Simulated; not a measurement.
# Bands of 1T-NbS₂ under 1T-PbCl₂ along high-symmetry lines by spin

1T-NbS₂ under 1T-PbCl₂, a = 3.674 Å in the plane. An r²SCAN calculation by the program (a plane-wave cutoff of 500 eV and 18 × 18 × 1 k-points). The cell of 6 atoms carries a moment of 1.00 μB. Zero is the Fermi level, the same for both spins.

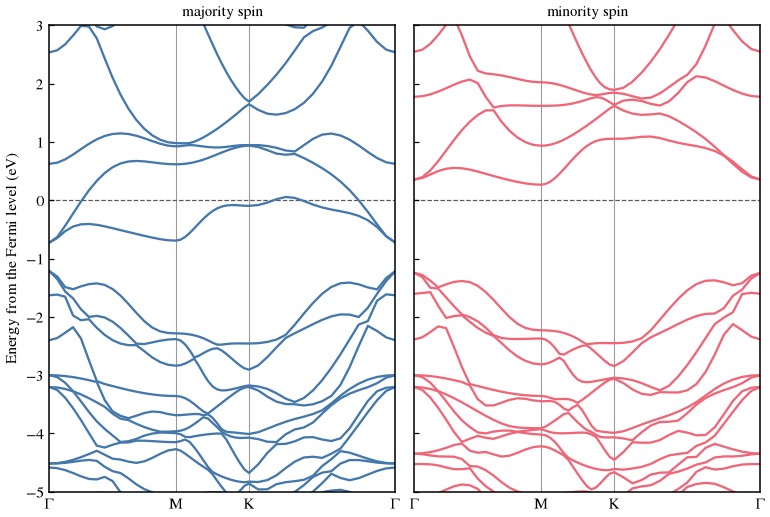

Two majority bands cross the Fermi level. The minority spin has a gap of 1.51 eV at the Fermi level on these lines, from −1.25 to 0.27 eV. So on these lines only one spin has states at the Fermi level, the mark of a half-metal. The bands are those of this one magnetic state; whether another order of the moments lies lower isn't tested here. Spin–orbit coupling is left out.

Run time: 1.9 min on 4 threads of Arm Neoverse V1, shared host (SCF, bands and DOS, r2SCAN-D4, spin-polarised, NbPbS2Cl2, 6 atoms, k-mesh 18×18×1, cutoff 500 eV).
